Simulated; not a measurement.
# Where B sits on W(110)

B atoms on one face of a W(110) slab of four planes, one for every four atoms of the outermost plane. The atoms were relaxed with LDA. Deeper planes are drawn paler.

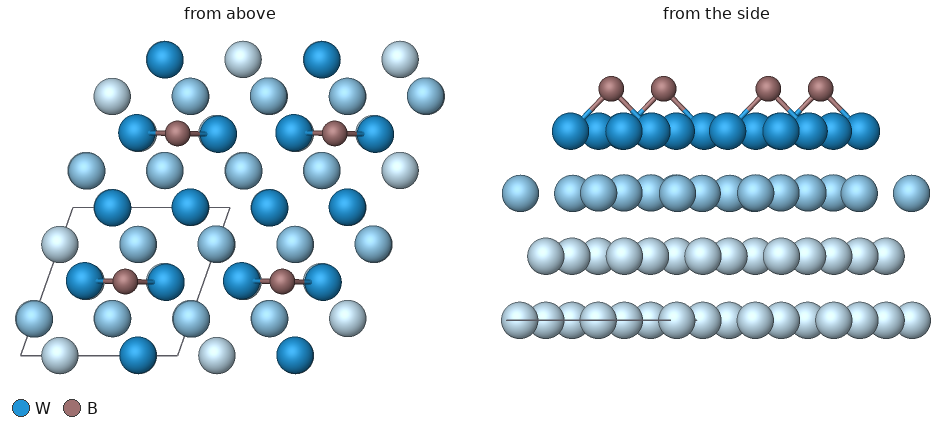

Each B sits on a bridge between two atoms, 1.48 Å above the outermost plane of W, with B–W distances of 2.05 Å. Whether another site would be lower in energy isn't told by this run.

The run (relaxation of atoms and DOS, LDA, BW16, 17 atoms, k-mesh 6×6×1, cutoff 420 eV) took 17 min on 4 threads of Arm Neoverse N1, shared host.
